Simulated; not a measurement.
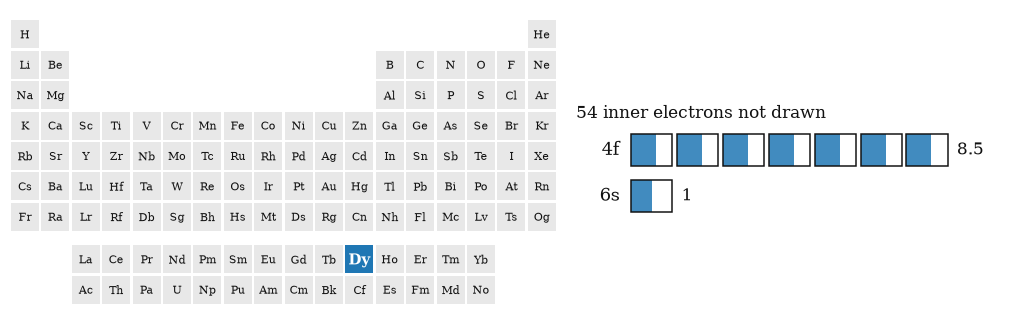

Figure 1. Left, the place of dysprosium in the periodic table; right, the outer shells as the input fills them: a box for each of the 2l + 1 orbitals, shaded by the share of the shell that is filled, with the electron count at the right.

# Dy (charge +2.5): atomic calculation

System: Dy (charge +2.5), configuration [Xe] 4f8.5 6s1.
Method: scalar-relativistic Kohn-Sham, SCAN, spin-unpolarised, spherical densities, finite nucleus (a radial solver).

### Input
```
Z 66
configuration [Xe] 4f8.5 6s1
relativity scalar-relativistic
functional scan,scan
spin unpolarised
nucleus finite rms 5.2218 fm
c 137.035999084
```

Energies in input and log are in hartree, lengths in bohr (the nuclear radius in fm).

Hardware: 1 CPU thread, shared host.

### The program's output
```
1s      1   2.0000       -1976.83453333
2s      1   2.0000        -332.08687475
2p      1   6.0000        -294.83494449
3s      1   2.0000         -76.18977251
3p      1   6.0000         -64.66954160
3d      1  10.0000         -49.84963401
4s      1   2.0000         -17.16645631
4f      1   8.5000          -2.41549426
5p      1   6.0000          -2.88887347
6s      1   1.0000          -1.35111667
Etot 5.614145674562869e+16
Ekin 6991713014.715326
Encl -27004599496.87463
Eh 5.614159017579338e+16
Exc -113417278204.2112
err 560239094980.1278
it 23
```

### Outcome

| quantity | value |
| --- | --- |
| outcome | not converged |
| total energy | 56141456745628688.0000 hartree |
| kinetic energy | 6991713014.7153 hartree |
| electron–nucleus energy | −27004599496.8746 hartree |
| Hartree energy | 56141590175793376.0000 hartree |
| exchange–correlation energy | −113417278204.2112 hartree |
| SCF iterations | 23 |

### What went wrong

The run did not meet its convergence test in 23 iterations, so its last values are not results.

The run behind this lasted 0.5 s of wall time on one thread (processor not recorded).
